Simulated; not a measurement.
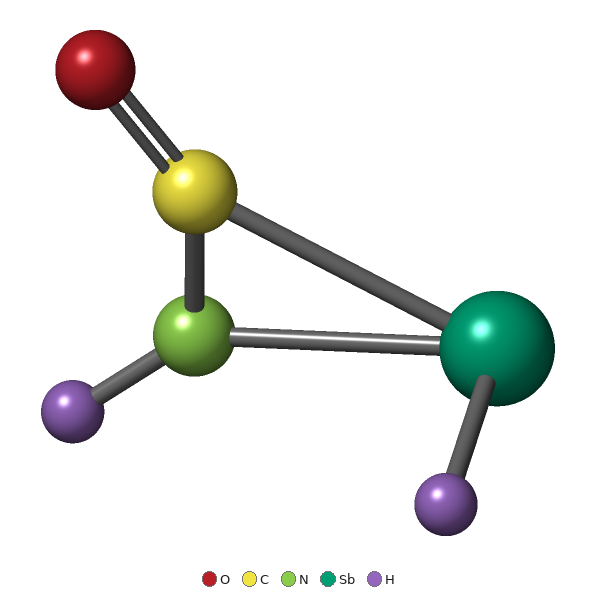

Harmonic vibrations computed with RKS PBE0-D4/def2-TZVP, core potentials on Sb at a stationary point of the same level.

Is this a minimum or a saddle point?

A minimum: no imaginary frequency, and the lowest mode lies at 198 cm⁻¹.

List the wavenumbers.

12 modes: 198, 272, 421, 515, 597, 617, 674, 1074, 1179, 1918, 1996, 3522 cm⁻¹.

The PBE0-D4/def2-TZVP vibrational analysis behind this (6 atoms in its input) took 89 s on 2 threads of Arm Neoverse V1. The host was shared, and the program was a development build.
